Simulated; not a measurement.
# Layer-resolved density of states of Y/Al(111)

The density of states of Y/Al(111), projected onto the atoms of each layer (LDA, 6 × 6 k-points in the plane). Symbols along the top name the layers, the dashed line is the Fermi level. The brightest or darkest 1 % of values share one colour.

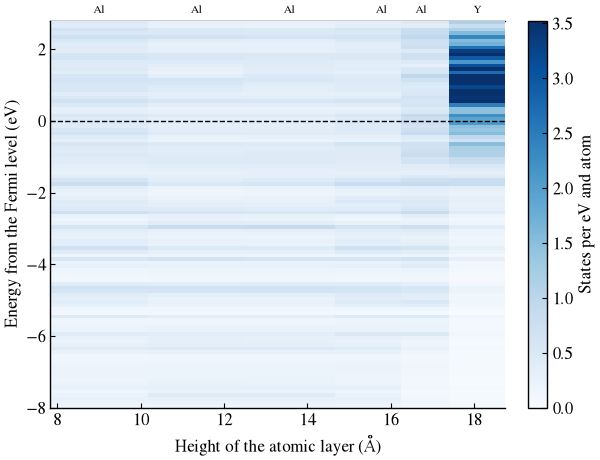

Within 1 eV of the Fermi level the Y layer at 18.1 Å (one atom a cell, where full layers have four) has the most states, 2.03 per eV and atom, and the Al layers at 11.3 and 13.6 Å the fewest, 0.37. There is one Y atom to 28.4 Å² of surface. Y sits on the upper face alone, in fcc hollows; whether it would rather sit elsewhere isn't told here. The lower face is bare. Only some of the empty bands were computed, so the map stops below the last of them and may lack states near its top.

Measured cost: 65 s on 4 threads of Arm Neoverse V2, shared host (relaxation of atoms and DOS, LDA, YAl16, 17 atoms, k-mesh 6×6×1, cutoff 420 eV).
